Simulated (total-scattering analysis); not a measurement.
# Chemical order in liquid CdTe

Liquid CdTe at 1100 K, in a periodic box of 600 atoms; classical molecular dynamics, Stillinger-Weber Cd-Te potential (Wang, Stroud and Markworth, Phys. Rev. B 40, 3129 (1989)). The density is 5.43 g/cm³. All curves are averages over 8.0 ps. How it was made: 600 atoms placed at random at 5.6 g/cm³, melted at 2500 K for 8 ps, cooled at 100 K/ps. Whether it lies above its melting point isn't tested.

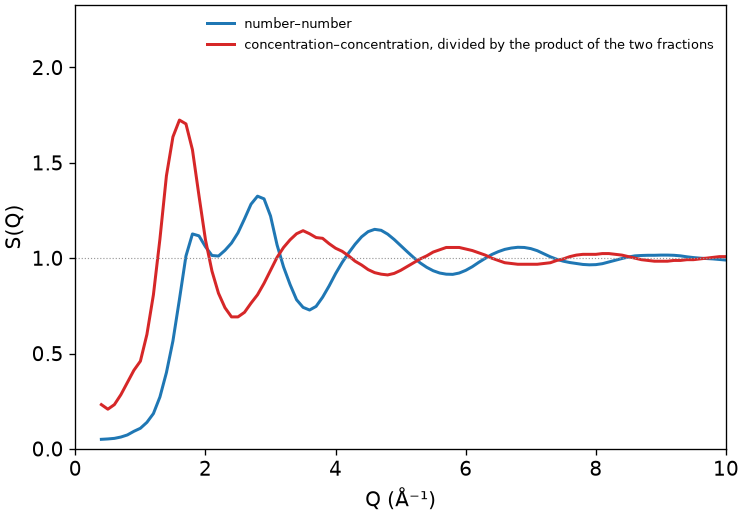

The number–number function only asks where atoms sit, not which kind they are. It is highest at 2.82 Å⁻¹. The concentration function asks how Cd and Te are spread over those places. Its peak of 1.7 at 1.63 Å⁻¹ means that they alternate, in waves of 2π/1.63 = 3.9 Å (like atoms, both kinds taken together, are mostly 4.8 Å apart). In a random mix it would be 1 at every Q.

Unless a measurement is named, the values are calculated.

Measured cost: 85 s on 1 thread of Arm Neoverse V2, shared host (LAMMPS, dynamics of 70169 steps in all, CdTe, 600 atoms).
